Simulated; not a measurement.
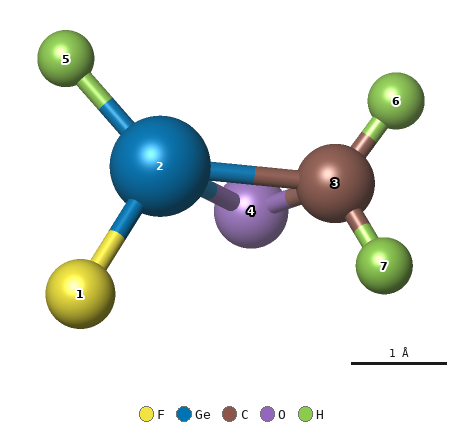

Figure 1. The structure as given in the input (ball-and-stick view, seen at a tilt; atoms are numbered from 1 in the order of the input). Sticks mark near contacts. Bond lengths as drawn: C–Ge 1.88 Å, C–H 1.09 Å, C–O 1.45 Å, F–Ge 1.73 Å, Ge–H 1.52 Å and Ge–O 1.80 Å.

Run report: CH₃FGeO (charge −1), single-point calculation

- system: CH₃FGeO, charge −1, multiplicity 2
- method: UKS B97/def2-TZVPP

The geometry comes from this level: PBE0-D4/def2-TZVP.

Input
```yaml
crystal:
  periodic: [false, false, false]
  atoms:
    - {symbol: F, position_ang: [-2.232709, -0.000524, -0.018999]}
    - {symbol: Ge, position_ang: [-0.615126, 0.286020, -0.556266]}
    - {symbol: C, position_ang: [0.798204, -0.087095, 0.630753]}
    - {symbol: O, position_ang: [0.446378, -1.146900, -0.289540]}
    - {symbol: H, position_ang: [-0.678625, 0.832594, -1.970799]}
    - {symbol: H, position_ang: [1.790551, 0.338091, 0.486314]}
    - {symbol: H, position_ang: [0.552526, -0.290186, 1.672736]}
basis:
  gaussian: {orbitals: def2-TZVPP, final_grid: {core_spheres: 8, valence_spheres: 7, degree: 23}}
total_charge: -1
magnetization: {spin_polarized: true, initial_magnetization: 1}
hamiltonian: {xc: {name: B97}}
kpoints: {mp_grid: {grid: [2, 2, 2]}}
```

Command:
```bash
dft run in.yaml --threads 2 --pin off --events-out ev --progress --plain --max-ram 4352MiB
```

Output
```
Error: invalid value for `basis.gaussian`: such a run doesn't read kpoints; remove what it names
```

What the run reported

```json
{"quantity": "outcome", "value": "refused by the program"}
{"quantity": "hardware", "value": "2 threads of Arm Neoverse V1, 23 GiB of memory available, shared host"}
```

This input holds a deliberate fault: key. The program refused the input: “invalid value for `basis.gaussian`: such a run doesn't read kpoints; remove what it names”

Time and hardware: the run behind this (7 atoms in its input) lasted 0.05 s of wall time on 2 threads of Arm Neoverse V1. The machine was shared with other jobs. The program was a development build.
